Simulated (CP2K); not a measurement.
# AM1 run of C2H8OSi (SMILES CC[SiH2]O)

What is the vertical ionisation energy of C2H8OSi at AM1? 

Program for the calculation: CP2K 2026.2.

1 further run of the same task is left out (set aside as unsound or not needed).

## Step 1: The molecule

C2H8OSi: 12 atoms, total charge 0, spin state singlet. As SMILES, `CC[SiH2]O`. The shape is that of a PBE0-D4/def2-TZVP optimisation. This is one conformer, not always the lowest.

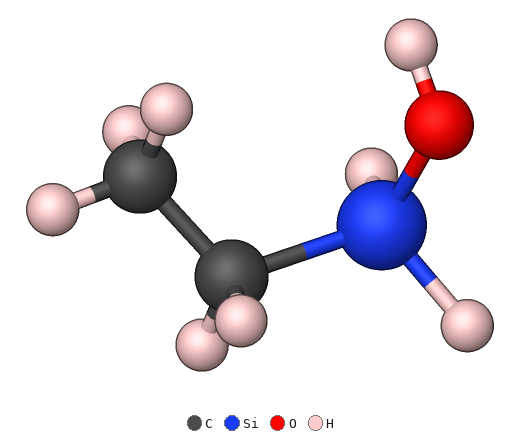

The structure, seen from a chosen angle (carbon dark grey, silicon blue, oxygen red, hydrogen pink).

## Step 2: The energy at AM1

File molecule.xyz:

```xyz
12

C     -1.462000    -0.315100    -0.130400
C     -0.193100    -0.595200     0.670600
Si     1.348100     0.138200    -0.088600
O      1.258000     1.782700    -0.229600
H     -1.384700    -0.701300    -1.150800
H     -1.659100     0.758300    -0.198700
H     -2.341400    -0.775300     0.326800
H     -0.292100    -0.210900     1.691700
H     -0.031100    -1.675800     0.767200
H      1.555800    -0.473500    -1.435500
H      2.530600    -0.124900     0.769100
H      0.748100     2.137600    -0.957900
```

File gas.inp:

```
&GLOBAL
   PROJECT gas
   RUN_TYPE ENERGY
   PRINT_LEVEL MEDIUM
&END

&FORCE_EVAL
   METHOD QUICKSTEP
   &DFT
      &QS
         METHOD AM1
         EPS_DEFAULT 1.0E-10
         &SE
            &COULOMB
               CUTOFF [angstrom] 50
               RC_RANGE [angstrom] 0
            &END
            &EXCHANGE
               CUTOFF [angstrom] 50
               RC_RANGE [angstrom] 0
            &END
         &END
      &END
      &POISSON
         PERIODIC NONE
         POISSON_SOLVER ANALYTIC
      &END
      &SCF
         SCF_GUESS ATOMIC
         EPS_SCF 1.0E-06
         MAX_SCF 50
         &OT
            MINIMIZER DIIS
            PRECONDITIONER FULL_ALL
         &END
         &OUTER_SCF
            EPS_SCF 1.0E-06
            MAX_SCF 8
         &END
      &END
      &PRINT
         &MOMENTS
            PERIODIC F
            REFERENCE COM
            MAX_MOMENT 1
         &END
         &MO_CUBES
            NLUMO 1
            NHOMO -1
            WRITE_CUBE F
         &END
         &HIRSHFELD OFF
         &END
      &END
   &END
   &SUBSYS
      &CELL
         ABC 16.9 15.8 15.1
         PERIODIC NONE
      &END
      &TOPOLOGY
         COORD_FILE_NAME molecule.xyz
         COORD_FILE_FORMAT XYZ
         &CENTER_COORDINATES
         &END
      &END
   &END
&END
```

Run with:

```sh
$ OMP_NUM_THREADS=1 cp2k.psmp gas.inp > gas.out
```

Standard output:

```text
CP2K| version string:                                       CP2K version 2026.2
[...]
 GLOBAL| Method name                                                        CP2K
[...]
 GLOBAL| Run type                                                         ENERGY
[...]
                             - Atoms:                                         12
[...]
                             - Spherical basis functions:                     24
[...]
 Number of electrons:                                                         26
[...]
     1 OT DIIS     0.15E+00    0.0     0.40098976       -22.7385824079 -2.27E+01
[...]
     8 OT DIIS     0.15E+00    0.0     0.00000032       -28.3559007243 -2.11E-10
  *** SCF run converged in     8 steps ***
  Core-core repulsion energy [eV]:                           1654.74113900090447
  Core Hamiltonian energy [eV]:                             -1215.78891491341187
  Two-electron integral energy [eV]:                        -2421.11104658956401
  Electronic energy [eV]:                                   -2426.34443820819342
  Total energy [eV]:                                         -771.60329920728941
  Atomic reference energy [eV]:                               768.08305677913108
  Heat of formation [kcal/mol]:                               -81.17872532620103
[...]
 SE_DIPOLE| Moment [Debye]          0.91896049       0.66296074       0.81313943
 SE_DIPOLE| Derivative [a.u.]       0.00000000       0.00000000       0.00000000
 *** WARNING in qs_scf_post_se.F:140 :: Printing of MO cube files not ***
 *** implemented for Semi-Empirical method.                           ***
 ENERGY| Total FORCE_EVAL ( QS ) energy [hartree]            -28.355900724298507
[...]
```

Wall time 1.7 s (1 thread of Intel Xeon at 2.70GHz, shared host); peak memory 0.19 GiB.

## Step 3: The doublet cation, same level

molecule.xyz is that of step 2.

File mol.inp:

```
&GLOBAL
   PROJECT_NAME mol
   RUN_TYPE ENERGY
   PRINT_LEVEL MEDIUM
&END GLOBAL
&FORCE_EVAL
   METHOD QUICKSTEP
   &DFT
      CHARGE 1
      MULTIPLICITY 2
      UNRESTRICTED_KOHN_SHAM T
      &QS
         METHOD AM1
         EPS_DEFAULT 1.0E-10
         &SE
            &COULOMB
               CUTOFF [angstrom] 50
               RC_RANGE [angstrom] 0
            &END COULOMB
            &EXCHANGE
               CUTOFF [angstrom] 50
               RC_RANGE [angstrom] 0
            &END EXCHANGE
         &END SE
      &END QS
      # no periodic images
      &POISSON
         PERIODIC NONE
         POISSON_SOLVER ANALYTIC
      &END POISSON
      &SCF
         SCF_GUESS ATOMIC
         EPS_SCF 1.0E-06
         MAX_SCF 50
         &OT
            MINIMIZER DIIS
            PRECONDITIONER FULL_ALL
         &END OT
         &OUTER_SCF
            EPS_SCF 1.0E-06
            MAX_SCF 8
         &END OUTER_SCF
      &END SCF
      # extra output
      &PRINT
         &MOMENTS
            PERIODIC F
            REFERENCE COM
            MAX_MOMENT 1
         &END MOMENTS
         &MO_CUBES
            NLUMO 1
            NHOMO -1
            WRITE_CUBE F
         &END MO_CUBES
         &HIRSHFELD OFF
         &END HIRSHFELD
      &END PRINT
   &END DFT
   # structure
   &SUBSYS
      &CELL
         ABC 16.9 15.8 15.1
         PERIODIC NONE
      &END CELL
      &TOPOLOGY
         COORD_FILE_NAME molecule.xyz
         COORD_FILE_FORMAT XYZ
         &CENTER_COORDINATES
         &END CENTER_COORDINATES
      &END TOPOLOGY
   &END SUBSYS
&END FORCE_EVAL
```

Run with:

```sh
$ OMP_NUM_THREADS=1 cp2k.psmp -i mol.inp > mol.out 2>&1
```

Standard output:

```text
CP2K| version string:                                       CP2K version 2026.2
[...]
 GLOBAL| Method name                                                        CP2K
[...]
 GLOBAL| Run type                                                         ENERGY
[...]
                             - Atoms:                                         12
[...]
                             - Spherical basis functions:                     24
[...]
 Number of electrons:                                                         13
[...]
     1 OT DIIS     0.15E+00    0.0     0.20379618       -22.3629397204 -2.24E+01
[...]
    38 OT DIIS     0.15E+00    0.0     0.00000039       -27.9816316899 -5.89E-10
  *** SCF run converged in    38 steps ***
  Core-core repulsion energy [eV]:                           1654.74113900090447
  Core Hamiltonian energy [eV]:                             -1191.65426527693921
  Two-electron integral energy [eV]:                        -2449.01158914226244
  Electronic energy [eV]:                                   -2416.16005984807043
  Total energy [eV]:                                         -761.41892084716608
  Atomic reference energy [eV]:                               768.08305677913108
  Heat of formation [kcal/mol]:                               153.67863759328429
[...]
 SE_DIPOLE| Moment [Debye]          1.89650382       2.02751865       0.22440157
 SE_DIPOLE| Derivative [a.u.]       0.00000000       0.00000000       0.00000000
 *** WARNING in qs_scf_post_se.F:140 :: Printing of MO cube files not ***
 *** implemented for Semi-Empirical method.                           ***
 ENERGY| Total FORCE_EVAL ( QS ) energy [hartree]            -27.981631689919006
[...]
```

Wall time 3.9 s (1 thread of Intel Xeon at 2.70GHz, shared host); peak memory 0.19 GiB.

## Step 4: What came out

At AM1:

| quantity | value |
| --- | --- |
| singlet C2H8OSi: total energy | -28.35590 Eh |
| singlet C2H8OSi: dipole moment | 1.39 D |
| singlet C2H8OSi: heat of formation | -81.2 kcal/mol |
| doublet cation: total energy | -27.98163 Eh |
| doublet cation: heat of formation | 153.7 kcal/mol |
| vertical ionisation energy (to the doublet cation) | 10.184 eV |

**Reading.** The vertical ionisation energy comes to 10.18 eV (235 kcal/mol).
